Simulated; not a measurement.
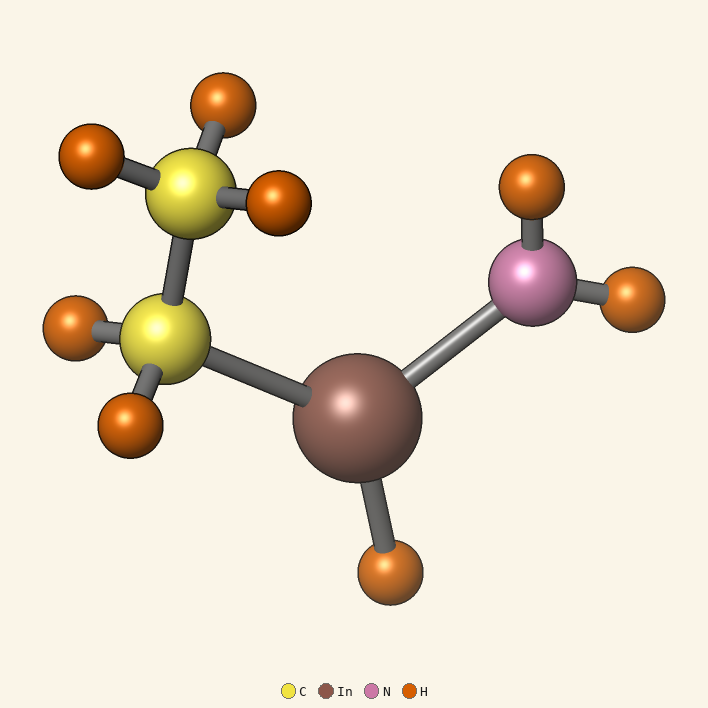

The picture shows the input geometry.

The calculation was set up as follows.

```yaml
crystal:
  periodic: [false, false, false]
  atoms:
    - {symbol: C, position_ang: [-1.324312, -0.861392, -0.296246]}
    - {symbol: C, position_ang: [-0.062963, -1.214127, 0.480613]}
    - {symbol: In, position_ang: [1.386011, 0.382220, 0.534451]}
    - {symbol: N, position_ang: [0.780917, 2.019416, -0.476330]}
    - {symbol: H, position_ang: [-1.103714, -0.615749, -1.338454]}
    - {symbol: H, position_ang: [-1.837919, 0.002610, 0.133727]}
    - {symbol: H, position_ang: [-2.040003, -1.690467, -0.304945]}
    - {symbol: H, position_ang: [-0.300888, -1.480535, 1.514515]}
    - {symbol: H, position_ang: [0.428411, -2.092408, 0.051901]}
    - {symbol: H, position_ang: [2.935119, 0.533225, 1.259996]}
    - {symbol: H, position_ang: [1.315451, 2.867082, -0.566491]}
    - {symbol: H, position_ang: [-0.099111, 2.095024, -0.958736]}
basis:
  gaussian: {orbitals: def2-SVP}
hamiltonian: {xc: {name: revPBE}}
md: {timestep: 0.5 fs, n_steps: 50, ensemble: nvt_langevin, temperature: 500, initial_velocities: maxwell_boltzmann, friction: 0.01, seed: 557}
```

It was started with:

```sh
dft run in.yaml --threads 4 --pin off --events-out ev --progress --plain --max-ram 10444MiB
```

Output (its end):

```
mean field -8864.83690041 eV, -325.7767472877 hartree, gradient 3.0e-5 eV, S^2 0.000000; 1 other end points of the search recorded, 0 dependent functions left out
the calculation of the forces begins
reference -8864.83696179 eV, -325.7767495436 hartree; 24, 24 occupied and 84, 84 virtual orbitals, 1268 factors
md step    50: t =    25.00 fs  T =   264.9 K  F+E_penalty+E_count = -8864.83690041 eV  E_kin = 0.410870 eV  (30 SCF iters)
Total energy: -8864.83696179 eV, -325.7767495436 hartree
Atom 0 at    -1.335894    -1.113717    -0.361131 Å, force     1.499111     1.767033     2.413171 eV/Å
Atom 1 at    -0.041273    -1.267018     0.637045 Å, force    -1.796760    -0.097722    -0.407307 eV/Å
Atom 2 at     1.392589     0.377497     0.502837 Å, force     0.141526     0.677170    -0.407530 eV/Å
Atom 3 at     0.735441     2.100227    -0.511915 Å, force     0.649432     1.179306    -1.133133 eV/Å
Atom 4 at    -1.035421    -0.923174    -1.370644 Å, force     0.770283     0.295972    -1.243044 eV/Å
Atom 5 at    -1.922428    -0.204809    -0.065730 Å, force     0.068100    -0.331234    -0.000656 eV/Å
Atom 6 at    -2.029199    -1.918172    -0.448149 Å, force    -0.802664    -1.526313     0.462969 eV/Å
Atom 7 at    -0.254413    -1.532733     1.730676 Å, force    -0.171201     0.330423    -1.075898 eV/Å
Atom 8 at     0.576753    -2.082886     0.253662 Å, force     0.330560    -0.618524    -0.125347 eV/Å
Atom 9 at     3.091759     0.381032     0.957223 Å, force    -0.130737     0.055917     0.009235 eV/Å
Atom 10 at     1.338106     2.842412    -1.064439 Å, force    -1.468315    -1.840894     1.396027 eV/Å
Atom 11 at    -0.258199     2.122121    -0.842487 Å, force     0.910665     0.108866     0.111513 eV/Å
Dipole moment:    -0.150877    -0.077655    -0.114736 e Å
```

The calculation finished and met its thresholds.

The run behind this (12 atoms in its input) needed 27 s of wall time on 4 threads of Intel Xeon Platinum 8581C. The host was shared, and the program was a development build.
